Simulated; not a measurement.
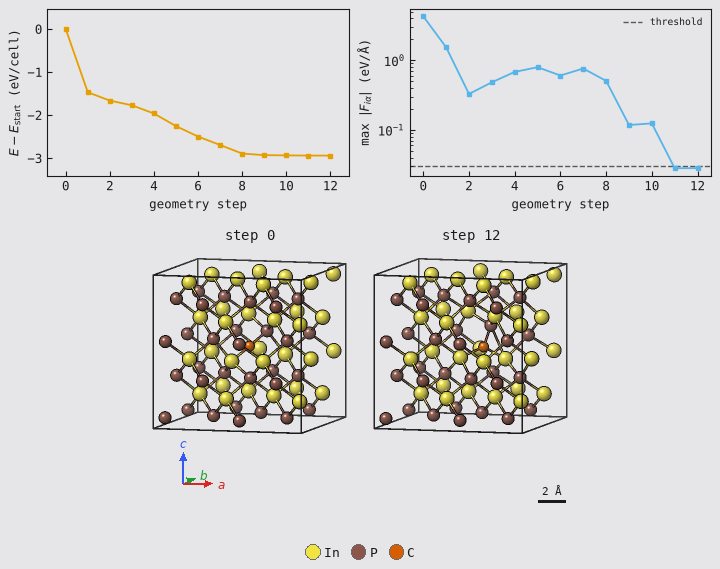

First and last geometry of a relaxation of a defect cell of composition In$_{32}$P$_{32}$C (cell charge −1), with the history of the run. The picture is a ball-and-stick view of the cell of the calculation (origin shifted), seen slightly off an axis.

All numbers below come from DFT, PBEsol, PAW, plane waves. Settings: plane-wave cutoff 420 eV; k-point mesh 1 × 1 × 1; mesh shifted by (0.25, 0.25, 0.25); collinear spin; atoms relaxed in a fixed cell; force threshold 0.03 eV/Å; at most 80 steps.

Q: Did the run converge, and what did it change?

A: It converged. The atom that moves furthest is the C atom (1.13 Å roughly along [1 1 0]). Largest moves by element: C 1.13 Å, In 0.72 Å, P 0.47 Å. The cell stays as it was. Some distances before and after: C–In 3.195 → 2.140 Å, In–P 2.473 → 2.918 Å, C–In 1.893 → 2.128 Å, In–P 2.412 → 2.609 Å. New bonds form, among them: C–In (3.19 → 2.14 Å). Bond angles that change, for instance: In–C–P 177.5° → 129.9°, P–In–C 96.5° → 126.0°, P–In–P 94.2° → 74.9°. After 12 geometry steps the energy has fallen by 2.939 eV per cell of the calculation. The largest force component goes from 4.3 to 0.028 eV/Å.

| step | E − E(0), meV/atom | largest force component, eV/Å |
| --- | --- | --- |
| 0 | 0.00 | 4.2695 |
| 1 | -22.60 | 1.5361 |
| 2 | -25.58 | 0.3285 |
| 3 | -27.26 | 0.4829 |
| 4 | -30.18 | 0.6804 |
| 5 | -34.70 | 0.7949 |
| 6 | -38.42 | 0.6040 |
| 7 | -41.44 | 0.7615 |
| 8 | -44.50 | 0.5059 |
| 9 | -45.06 | 0.1178 |
| 10 | -45.15 | 0.1241 |
| 11 | -45.22 | 0.0282 |
| 12 | -45.22 | 0.0283 |

Limits of the set-up: the cell is charged, on a uniform background, and energies carry no finite-size correction.

Time and hardware: the run behind this (65 atoms in its input, 3 SCF iterations) took 16 s of wall time on one NVIDIA GB200 GPU, with 8 threads of Arm Neoverse V2. Launch command: `dft run in.yaml --threads 8 --pin off --max-ram 118750MiB --runs-dir r --events-out ev --progress --plain --backend cuda --devices 0, --max-vram 170GiB`. The host was shared, and the program was a development build.
